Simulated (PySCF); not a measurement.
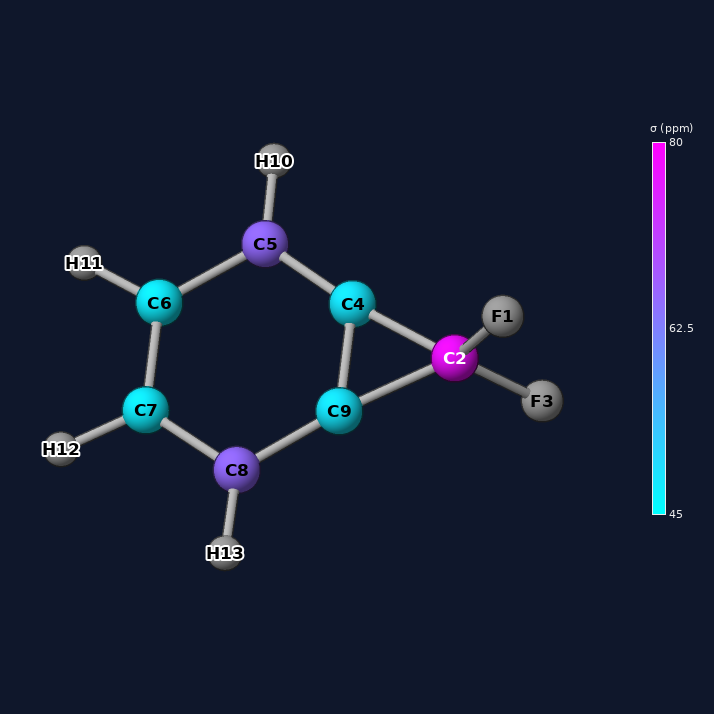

Atoms are coloured by their isotropic NMR shieldings (C only, the others grey). The computed structure is the end point of a GFN2-xTB optimisation. No frequency run is at hand to confirm it as a minimum. Level of theory: GIAO PBE0/pcSseg-1 NMR shielding, non-relativistic, gas phase (PySCF 2.14.0).

> Which C atom is the most shielded (lowest chemical shift)?

C2 (77.7 ppm).

> Which C atom is the least shielded (highest chemical shift)?

C6, C7 (47.4 to 47.5 ppm).

> How wide is the range of C shifts?

30.3 ppm.

List the isotropic NMR shieldings of the C atoms.

```json
{"atom": "C2", "σ (ppm)": "77.7"}
{"atom": "C4", "σ (ppm)": "48.2"}
{"atom": "C5", "σ (ppm)": "65.3"}
{"atom": "C6", "σ (ppm)": "47.4"}
{"atom": "C7", "σ (ppm)": "47.5"}
{"atom": "C8", "σ (ppm)": "65.3"}
{"atom": "C9", "σ (ppm)": "48.2"}
```

A run of the PBE0/pcSseg-1 NMR shielding calculation behind this (13 atoms in its input) took 22 s of wall time on one thread of Intel Xeon Platinum 8488C, with a peak memory of 0.76 GiB. The host was shared, so the time is rough.
